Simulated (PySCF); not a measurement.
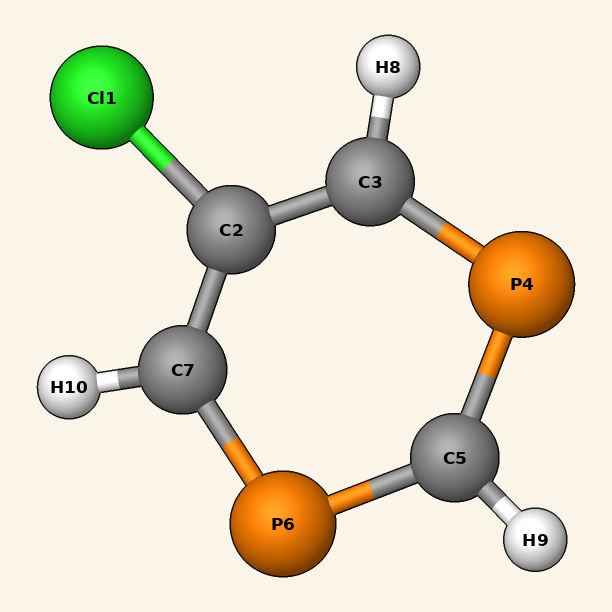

The computed structure is the end point of a GFN2-xTB optimisation. No frequency run is at hand to confirm it as a minimum. Method: B3LYP/pcJ-1 indirect spin-spin coupling, non-relativistic, gas phase (PySCF 2.14.0). Isotopes: 13C, 1H, 31P.

Give the spin–spin coupling constants of these pairs, with the number of bonds between them: C3/P4, P4/C5, C5/P6, C2/P4, P4/H8, P4/H9, P6/H10, C3/P6, P4/C7.

| pair | bonds apart | J (Hz) |
| --- | --- | --- |
| C3, P4 | 1 | −77.1 |
| P4, C5 | 1 | −84.6 |
| C5, P6 | 1 | −84.7 |
| C2, P4 | 2 | −21.5 |
| P4, H8 | 2 | 45.4 |
| P4, H9 | 2 | 39.2 |
| P6, H10 | 2 | 45.5 |
| C3, P6 | 3 | 24.0 |
| P4, C7 | 3 | 24.1 |

The geometry is semi-empirical. Around P such bond lengths and angles can be off by a tenth of an ångström or more and by several degrees, and values that hang on the shape move with them.

Time and hardware: the B3LYP/pcJ-1 indirect spin-spin coupling run behind this (10 atoms in its input) took 80 s of wall time on one thread of Arm Neoverse N1, with a peak memory of 0.94 GiB. The host was shared with other jobs.
